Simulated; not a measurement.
# Simulated STM of honeycomb InSb on Pd(111), part 3 of 3

Aim: Tersoff-Hamann images and vacuum spectra of honeycomb InSb on Pd(111).

Plane-wave DFT, PBE-D3(BJ), built-in PAW (the session's first sound run).

So far, work function, upper face (eV): step 2 (relaxing the slab, PBE D3(BJ)) 4.17; step 3 (images and spectra, PBE D3(BJ)) 4.18; step 4 (another functional: hamiltonian.xc = "rpbe") 4.07.

## Step 5: Another functional: hamiltonian.xc = "r2scan"

This step: plane-wave DFT, r2SCAN, built-in PAW; Tersoff-Hamann images, but for the change named below.

The geometry is kept and the functional is r2SCAN; other changes against the main runs: but for the change named below files, cutoff 420 → 500 and no dispersion term, which doesn't act on the electrons.

input.yaml reads:

```yaml
crystal:
  lattice:
    - [4.65, 0.0, 0.0]
    - [-2.325, 4.0270181276, 0.0]
    - [0.0, 0.0, 26.7876776414]
  atoms:
    - { symbol: Pd, position: [0.0, 0.0, 0.3173100749] }
    - { symbol: Pd, position: [0.3333333333, 0.6666666667, 0.3173100749] }
    - { symbol: Pd, position: [0.6666666667, 0.3333333333, 0.3173100749] }
    - { symbol: Pd, position: [0.0, 0.33333333, 0.4011505846] }
    - { symbol: Pd, position: [0.33333333, 0.0, 0.4011505846] }
    - { symbol: Pd, position: [0.66666667, 0.66666667, 0.4011505846] }
    - { symbol: Pd, position: [-0.0066625758, 0.6663567468, 0.4872515374] }
    - { symbol: Pd, position: [0.3336432532, 0.3269806773, 0.4872515374] }
    - { symbol: Pd, position: [0.6730193227, 0.0066625758, 0.4872515374] }
    - { symbol: Pd, position: [0.0, 0.0, 0.5786053966] }
    - { symbol: Pd, position: [0.3333333333, 0.6666666667, 0.5671045847] }
    - { symbol: Pd, position: [0.6666666667, 0.3333333333, 0.5820206657] }
    - { symbol: Sb, position: [0.6666666667, 0.3333333333, 0.683373911] }
    - { symbol: In, position: [0.3333333333, 0.6666666667, 0.6625106242] }
kpoints:
  mp_grid: { grid: [18, 18, 1] }
hamiltonian:
  xc: r2scan
scf:
  occupations: { method: fermi_dirac, width: 0.05 }
  convergence: { dr2_threshold: 1.0e-09 }
  n_extra_bands: 28
efield:
  axis: 3
  dipole_correction: true
  ramp_position: 0.97
  ramp_width: 0.06
output:
  band_densities: [{ e_range: [-0.4, 0] }, { e_range: [0, 0.4] }]
  write_potential: true
  write_density: true
  volumetric_format: npy
```

Command:

```console
$ dft run input.yaml --threads 4 --pin off --max-ram 12288MiB --backend cpu --events-out ev --progress --plain --runs-dir out
```

Numbers of over 12 decimals in the logs are rounded to 6 here.

Log:

```text
[...]
Crystal: 14 atoms, lattice volume = 501.616 Å³
Basis set: ecut = 500 eV, 12811 PW (Γ), exchange–correlation on 144×144×800 points (64 copies of the dense FFT grid, shifted against one another)
Bands: 150, of which v1, the nominal top of the filled ones, is band 122 counted from 1 (121 counted from 0)
Symmetry: 3 space group operations
[...]
k-points: 56 of 324 (time reversal used)
[...]
SCF iter   1: F=—  HF=-95937.722824 eV  |F-HF|=—  |Δ(HF+E_count)|=         —  Δρ=1.48e-2  dr2=3.79e0  dr2_τ=1.57e-1  ethr=1.77e-3  p=0.127 e·Å  D=4.58e-2 V/Å  ΔV_dip=-1.23 eV  dr2_dipole=5.46e-1  V_vac-E_F(+/−)=4.09/5.32 eV  ⟨swp⟩=7.8  Hψ=38283  notcnv=0  defer=604
[...]
SCF iter  19: F=-95937.754129 eV  HF=-95937.754129 eV  |F-HF|=2.91e-10  |Δ(HF+E_count)|=  6.84e-10  Δρ=1.46e-7  dr2=3.64e-10  dr2_τ=7.75e-12  ethr=1.00e-12  p=0.102 e·Å  D=3.67e-2 V/Å  ΔV_dip=-0.98 eV  dr2_dipole=6.43e-11  V_vac-E_F(+/−)=4.31/5.29 eV  ⟨swp⟩=5.3  Hψ=21968  notcnv=0
SCF 1 converged in 19 iterations: F = -95937.754129 eV  dr2 = 3.64e-10
[...]
SCF converged after 19 iterations
an eigenvalue changed by more than its tolerance at an iteration that met the thresholds in force, so the SCF went on 2 times, its first undamped step at iteration 16: the last check found none over its tolerance
Free energy (F): -95937.754129 eV
[...]
Internal energy: -95937.587359 eV  (E = F + TS)
E sigma→0 (E₀):  -95937.670744 eV
Entropy (-TS):   -0.166771 eV (-11.912 meV/atom)
Fermi energy:    5.437737 eV
Dipole field:    D = 0.036717 V/Å  (p = 0.101783 e·Å, saw-weighted, corrected)
Work function:   Φ+ = 4.3098 eV   Φ− = 5.2933 eV
[...]
--- Band table (eV; the first three rows and the last of 56) ---
  k-point 0: bands = [... 118 lower, 5.0505, 5.0815, 5.0815, 5.2089, 5.2089, 5.2906, 5.2906, 6.0175, ... 24 higher]
  k-point 1: bands = [... 118 lower, 5.0344, 5.0821, 5.1092, 5.1892, 5.2395, 5.2894, 5.3091, 6.2987, ... 24 higher]
  k-point 2: bands = [... 118 lower, 5.0271, 5.0898, 5.1668, 5.2320, 5.3018, 5.3965, 5.4072, 6.7806, ... 24 higher]
  k-point 55: bands = [... 118 lower, 4.9939, 5.0167, 5.0305, 5.1122, 5.1383, 5.2968, 5.2978, 5.3681, ... 24 higher]
--- Band densities, each state counted as filled ---
  window                                       electrons  max residual (eV)  cut levels
  e_range: [-0.4, 0]                           10.283951             2.4e-6           0
  e_range: [0, 0.4]                             4.907407             1.1e-5           0
```

Run time: 8.2 min. Hardware: 4 threads of Arm Neoverse V2, shared host; peak memory 6.5 GiB.

Numbers from this step:

```
energy at zero smearing        : -95937.6707 eV
work function, upper face      : 4.310 eV
work function, lower face      : 5.293 eV
dipole along the normal        : 0.1018 e·Å
decay constant at -0.4 V       : 1.192 Å⁻¹
decay constant at +0.4 V       : 1.154 Å⁻¹
step between the vacuum levels : -0.9836 eV
```

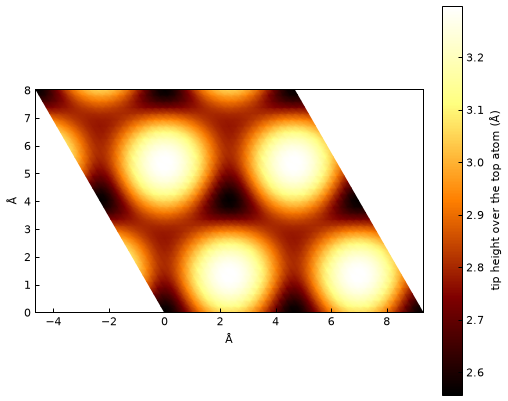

Tip height over the top atom over a1 and a2. Constant current at the density 6.309e-05 e/Å^3, sample bias -0.4 V. The cell is repeated, with its origin at the lower left corner.

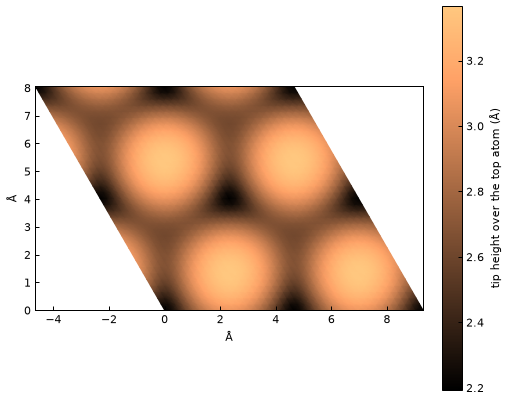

Tip height over the top atom over a1 and a2. Constant current at the density 7.479e-05 e/Å^3, sample bias +0.4 V. The cell is repeated, with its origin at the lower left corner.

The work function comes to 4.31 eV, +0.13 eV from the first level.

## Step 6: The same run with other settings

This step: plane-wave DFT, PBE-D3(BJ), built-in PAW; Tersoff-Hamann images.

A run with a changed input: it repeats the earlier run that gave the images with kpoints.mp_grid.grid from [18, 18, 1] to [4, 4, 1]; its output block differs too.

input.yaml, as its differences from that of step 5:

```diff
@@ -21,5 +21,6 @@
 kpoints:
-  mp_grid: { grid: [18, 18, 1] }
+  mp_grid: { grid: [4, 4, 1] }
 hamiltonian:
-  xc: r2scan
+  xc: pbe
+  dispersion: d3bj
 scf:
```

Log:

```text
[...]
Crystal: 14 atoms, lattice volume = 501.616 Å³
Basis set: ecut = 420 eV, 9863 PW (Γ)
Bands: 150, of which v1, the nominal top of the filled ones, is band 122 counted from 1 (121 counted from 0)
Symmetry: 3 space group operations
[...]
k-points: 4 of 16 (time reversal used)
[...]
SCF iter   1: F=—  HF=-95761.968637 eV  |F-HF|=—  |Δ(HF+E_count)|=         —  Δρ=1.01e-2  dr2=5.34e0  ethr=1.77e-3  p=0.127 e·Å  D=4.59e-2 V/Å  ΔV_dip=-1.23 eV  dr2_dipole=8.98e-1  V_vac-E_F(+/−)=3.76/4.99 eV  ⟨swp⟩=8.2  Hψ=2719  notcnv=0  defer=40
[...]
SCF iter  16: F=-95761.793367 eV  HF=-95761.793367 eV  |F-HF|=1.75e-10  |Δ(HF+E_count)|=  7.42e-10  Δρ=1.64e-7  dr2=2.63e-10  ethr=1.00e-12  p=0.111 e·Å  D=3.99e-2 V/Å  ΔV_dip=-1.07 eV  dr2_dipole=9.44e-13  V_vac-E_F(+/−)=4.20/5.27 eV  ⟨swp⟩=14.5  Hψ=2224  notcnv=0
SCF 1 converged in 16 iterations: F = -95761.793367 eV  dr2 = 2.63e-10
[...]
SCF converged after 16 iterations
Free energy (F): -95761.793367 eV
[...]
Internal energy: -95761.613524 eV  (E = F + TS)
E sigma→0 (E₀):  -95761.703446 eV
Entropy (-TS):   -0.179843 eV (-12.846 meV/atom)
Fermi energy:    5.549474 eV
Dipole field:    D = 0.039946 V/Å  (p = 0.110733 e·Å, saw-weighted, corrected)
Work function:   Φ+ = 4.1969 eV   Φ− = 5.2669 eV
[...]
--- Band table (eV) ---
  k-point 0: bands = [... 118 lower, 5.2055, 5.2549, 5.2549, 5.3556, 5.3556, 5.4511, 5.4511, 5.9522, ... 24 higher]
  k-point 1: bands = [... 118 lower, 5.2702, 5.3154, 5.3695, 5.4952, 5.5978, 5.7435, 6.1149, 7.2218, ... 24 higher]
  k-point 2: bands = [... 118 lower, 5.3946, 5.4220, 5.4493, 5.6934, 5.7720, 5.8384, 5.9391, 6.0542, ... 24 higher]
  k-point 3: bands = [... 118 lower, 5.3617, 5.3933, 5.4625, 5.5044, 5.5615, 5.6150, 6.2763, 6.4029, ... 24 higher]
--- Band densities, each state counted as filled ---
  window                                       electrons  max residual (eV)  cut levels
  e_range: [-0.4, 0]                           11.750000             2.1e-6           0
  e_range: [0, 0.4]                             4.500000             6.8e-6           0
```

Run time: 17 s. Hardware: 4 threads; peak memory 1.4 GiB.

```csv
quantity,this run,earlier run,difference
"work function, upper face (eV)",4.197,4.179,0.018
"work function, lower face (eV)",5.267,5.286,-0.019
dipole along the normal (e·Å),0.1107,0.1146,-0.0038
decay constant at -0.4 V (Å⁻¹),1.172,1.150,0.022
"corrugation at -0.4 V, setpoint from 3 Å (Å)",0.9867,0.7906,0.20
decay constant at +0.4 V (Å⁻¹),1.200,1.122,0.078
"corrugation at +0.4 V, setpoint from 3 Å (Å)",1.856,1.370,0.49
```

What moves beyond 0.01 in its unit (for the dipole 0.5 % and 5e-5 e·Å, for corrugations under 0.1 Å a tenth of their size): corrugation at +0.4 V, setpoint from 3 Å (+0.487 Å), corrugation at -0.4 V, setpoint from 3 Å (+0.196 Å), decay constant at +0.4 V (+0.078 Å⁻¹), dipole along the normal (-0.00382 e·Å) and decay constant at -0.4 V (+0.022 Å⁻¹), among others.

The change shows in the results, which are not taken further.

## Step 7: The same run with other settings

Another changed input: it repeats the earlier run that gave the images with scf.mixing.algorithm to broyden, scf.mixing.beta to 0.05, scf.mixing.ndim to 16 and scf.algorithm to density_mixing; its output block differs too.

input.yaml, as its differences from that of step 6:

```diff
@@ -21,3 +21,3 @@
 kpoints:
-  mp_grid: { grid: [4, 4, 1] }
+  mp_grid: { grid: [18, 18, 1] }
 hamiltonian:
@@ -29,2 +29,4 @@
   n_extra_bands: 28
+  mixing: { algorithm: broyden, beta: 0.05, ndim: 16 }
+  algorithm: density_mixing
 efield:
```

Log:

```text
[...]
Crystal: 14 atoms, lattice volume = 501.616 Å³
Basis set: ecut = 420 eV, 9863 PW (Γ)
Bands: 150, of which v1, the nominal top of the filled ones, is band 122 counted from 1 (121 counted from 0)
Symmetry: 3 space group operations
[...]
k-points: 56 of 324 (time reversal used)
[...]
SCF iter   1: F=—  HF=-95761.841883 eV  |F-HF|=—  |Δ(HF+E_count)|=         —  Δρ=1.07e-2  dr2=6.01e0  ethr=1.77e-3  p=0.127 e·Å  D=4.59e-2 V/Å  ΔV_dip=-1.23 eV  dr2_dipole=1.11e0  V_vac-E_F(+/−)=3.75/4.98 eV  ⟨swp⟩=8.6  Hψ=38529  notcnv=0  defer=453
[...]
SCF iter  26: F=-95761.687303 eV  HF=-95761.687303 eV  |F-HF|=5.82e-10  |Δ(HF+E_count)|=  7.86e-10  Δρ=3.75e-7  dr2=6.35e-10  ethr=1.00e-12  p=0.115 e·Å  D=4.13e-2 V/Å  ΔV_dip=-1.11 eV  dr2_dipole=5.41e-14  V_vac-E_F(+/−)=4.18/5.29 eV  ⟨swp⟩=15.1  Hψ=42109  notcnv=0
SCF 1 converged in 26 iterations: F = -95761.687303 eV  dr2 = 6.35e-10
[...]
SCF converged after 26 iterations
Stability not checked: this state was not tested for a lower state beside it, because the mixer in use, unlike msr1, does not test its closes by its own steps (another_mixer; see scf.mixing.algorithm and scf.lower_state_search)
Free energy (F): -95761.687303 eV
[...]
Internal energy: -95761.504391 eV  (E = F + TS)
E sigma→0 (E₀):  -95761.595847 eV
Entropy (-TS):   -0.182912 eV (-13.065 meV/atom)
Fermi energy:    5.560279 eV
Dipole field:    D = 0.041323 V/Å  (p = 0.114551 e·Å, saw-weighted, corrected)
Work function:   Φ+ = 4.1793 eV   Φ− = 5.2863 eV
[...]
--- Band table (eV; the first three rows and the last of 56) ---
  k-point 0: bands = [... 118 lower, 5.1943, 5.2339, 5.2339, 5.3509, 5.3509, 5.4461, 5.4461, 5.9238, ... 24 higher]
  k-point 1: bands = [... 118 lower, 5.1861, 5.2315, 5.2538, 5.3272, 5.3839, 5.4169, 5.4553, 6.2303, ... 24 higher]
  k-point 2: bands = [... 118 lower, 5.1724, 5.2345, 5.3109, 5.3697, 5.4356, 5.5155, 5.5297, 6.7094, ... 24 higher]
  k-point 55: bands = [... 118 lower, 5.1322, 5.1621, 5.1746, 5.1770, 5.2690, 5.4047, 5.4516, 5.5073, ... 24 higher]
--- Band densities, each state counted as filled ---
  window                                       electrons  max residual (eV)  cut levels
  e_range: [-0.4, 0]                           11.141975             3.5e-6           0
  e_range: [0, 0.4]                             5.092593             1.1e-5           0
```

Run time: 5.4 min. Hardware: 4 threads; peak memory 4.6 GiB.

Numbers from this step:

```yaml
energy_at_zero_smearing: -95761.5958 eV
work_function_upper_face: 4.179 eV
work_function_lower_face: 5.286 eV
dipole_along_the_normal: 0.1146 e·Å
decay_constant_at_minus_0p4_v: 1.150 Å⁻¹
decay_constant_at_plus_0p4_v: 1.122 Å⁻¹
step_between_the_vacuum_levels: -1.107 eV
```

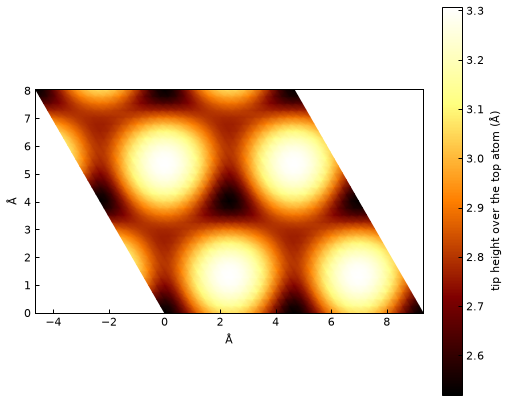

Tip height over the top atom over a1 and a2. Constant current at the density 8.029e-05 e/Å^3, sample bias -0.4 V. The cell is repeated, with its origin at the lower left corner.

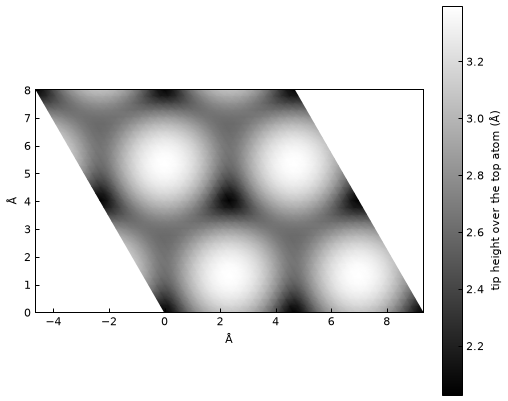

Tip height over the top atom over a1 and a2. Constant current at the density 9.661e-05 e/Å^3, sample bias +0.4 V. The cell is repeated, with its origin at the lower left corner.

```csv
quantity,this run,earlier run,difference
"work function, upper face (eV)",4.179,4.179,1.1e-5
"work function, lower face (eV)",5.286,5.286,-2.8e-5
dipole along the normal (e·Å),0.1146,0.1146,-4.1e-6
decay constant at -0.4 V (Å⁻¹),1.150,1.150,-3.3e-6
"corrugation at -0.4 V, setpoint from 3 Å (Å)",0.7906,0.7906,2.0e-7
decay constant at +0.4 V (Å⁻¹),1.122,1.122,-5.0e-6
"corrugation at +0.4 V, setpoint from 3 Å (Å)",1.370,1.370,-1.2e-7
```

Nothing in the table moves by 0.01 in its unit (for the dipole 0.5 % and 5e-5 e·Å). The run took 26 SCF cycles against 14.

## Step 8: What came out

```
work function                                                          : 4.18 eV
filled states, sample bias -0.05 V, setpoint the mean density at 3 Å   : corrugation 1.2 Å, highest over Sb
filled states, sample bias -0.05 V, setpoint the mean density at 4.5 Å : corrugation 0.51 Å, highest over Sb
filled states, sample bias -0.4 V, setpoint the mean density at 3 Å    : corrugation 0.79 Å, highest over Sb
filled states, sample bias -0.4 V, setpoint the mean density at 4.5 Å  : corrugation 0.35 Å, highest over Sb
filled states, sample bias -1.2 V, setpoint the mean density at 3 Å    : corrugation 0.73 Å, highest over Sb
filled states, sample bias -1.2 V, setpoint the mean density at 4.5 Å  : corrugation 0.32 Å, highest over Sb
empty states, sample bias +0.05 V, setpoint the mean density at 3 Å    : corrugation 1.9 Å, highest over Sb
empty states, sample bias +0.05 V, setpoint the mean density at 4.5 Å  : corrugation 0.82 Å, highest over Sb
empty states, sample bias +0.4 V, setpoint the mean density at 3 Å     : corrugation 1.4 Å, highest over Sb
empty states, sample bias +0.4 V, setpoint the mean density at 4.5 Å   : corrugation 0.54 Å, highest over Sb
empty states, sample bias +1.2 V, setpoint the mean density at 3 Å     : corrugation 1.2 Å, highest over Sb
empty states, sample bias +1.2 V, setpoint the mean density at 4.5 Å   : corrugation 0.45 Å, highest over Sb
```

The bright spots lie over Sb in the filled states and over Sb in the empty states, with corrugations from 0.32 to 1.9 Å. Between 3 and 5 Å the density falls as exp(−2κz) with κ from 1.06 to 1.20 Å⁻¹, so the current drops by a factor of 8.2 to 11 per ångström. Windows of 0.1 eV or less hold few states of the mesh, so their images are sensitive to sampling. The Tersoff-Hamann model takes an s-wave tip and leaves out forces between tip and sample. The metal is strained in the plane to fit the layer, and one registry was run. Spin-orbit coupling is left out, which matters for the bands of elements this heavy.

[Logs are printed without paths, hosts, clocks, repeated set-up lines and the standing remarks that a program may print on its own settings, such as how far it seeks lower states.]

[Hosts, paths, dates, database ids (printed as entryN), source tags and the programs' standing remarks are cut or masked in the printed files.]
